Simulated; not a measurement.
**Single-point calculation, with input and output: Sc$_{2}$AgAu$_{3}$**

The run: single-point calculation of Sc$_{2}$AgAu$_{3}$ (P6/mmm, 6 atoms in the cell). Method and program: DFT, PBE, plane waves, PAW.

The structure was made by swapping elements on the sites of another compound; it need not be a known phase.

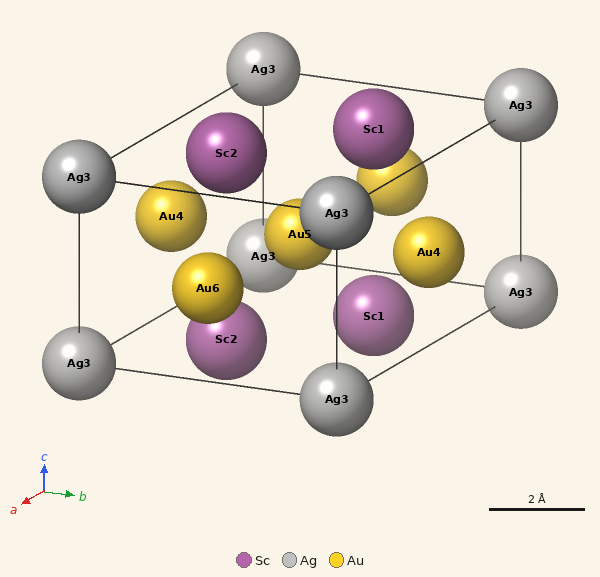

Figure 1. The structure (spheres-only view of the cell of the calculation, seen at an oblique angle; atoms are numbered from 1 in the order of the input). An atom can appear more than once, as a periodic image.

The input
```yaml
crystal:
  lattice:
    - [5.624053653, 0.0, 0.0]
    - [-2.8120268265, 4.8705733357, 0.0]
    - [0.0, 0.0, 4.7884906873]
  atoms:
    - { symbol: Sc, position: [0.3333333333, 0.6666666667, 0.0] }
    - { symbol: Sc, position: [0.6666666667, 0.3333333333, 0.0] }
    - { symbol: Ag, position: [0.0, 0.0, 0.0] }
    - { symbol: Au, position: [0.5, 0.0, 0.5] }
    - { symbol: Au, position: [0.5, 0.5, 0.5] }
    - { symbol: Au, position: [0.0, 0.5, 0.5] }
basis:
  ecutwfc: 420
kpoints:
  mp_grid: { grid: [6, 6, 10] }
hamiltonian:
  xc: pbe
scf:
  occupations: { method: gaussian, width: 0.1 }
  max_iter: 60
output:
  forces: true
  eigenvalues: true
  stress: true
ENCUT: 0.3
```

Launch command:
```bash
dft run input.yaml --threads 1 --pin off --max-ram 2560MiB --backend cpu --events-out ev --progress --plain --runs-dir out
```

Log
```
Error: YAML parse error: error: line 26 column 1: unknown field `ENCUT`, expected one of crystal, accuracy, basis, kpoints, hamiltonian, magnetization, projection, total_charge, correlation, batch, efield, external_charges, scf, relax, neb, saddle, md, ramp, phonons, dielectric, real_time, elastic, magnetic_configurations, gw, evaluate, workflow, output, checkpoint, execution
  --> <input>:26:1
   |
24 |   eigenvalues: true
25 |   stress: true
26 | ENCUT: 0.3
   | ^ unknown field `ENCUT`, expected one of crystal, accuracy, basis, kpoints, hamiltonian, magnetization, projection, total_charge, correlation, batch, efield, external_charges, scf, relax, neb, saddle, md, ramp, phonons, dielectric, real_time, elastic, magnetic_configurations, gw, evaluate, workflow, output, checkpoint, execution
```

What the run reported

| quantity | value |
| --- | --- |
| outcome | refused by the program |
| space group (tolerance 0.01 Å) | P6/mmm (191) |
| hardware | 1 thread of Arm Neoverse V2, 24 GiB of memory available, shared host |

Diagnosis

The input was spoiled on purpose: a keyword of another program (`ENCUT`). The program refused the input: “YAML parse error: error: line 26 column 1: unknown field `ENCUT`, expected one of crystal, accuracy, basis, kpoints, hamiltonian, magnetization, projection, total_charge, correlation, batch, efield, external_charges, scf, relax, neb, saddle, md, ramp, phonons, dielectric, real_time, elastic, magnetic_configurations, …”

Cost: the run behind this (6 atoms in its input) lasted 0.02 s of wall time on one thread of Arm Neoverse V2. The machine was shared, so the time is rough. The program was a development build.
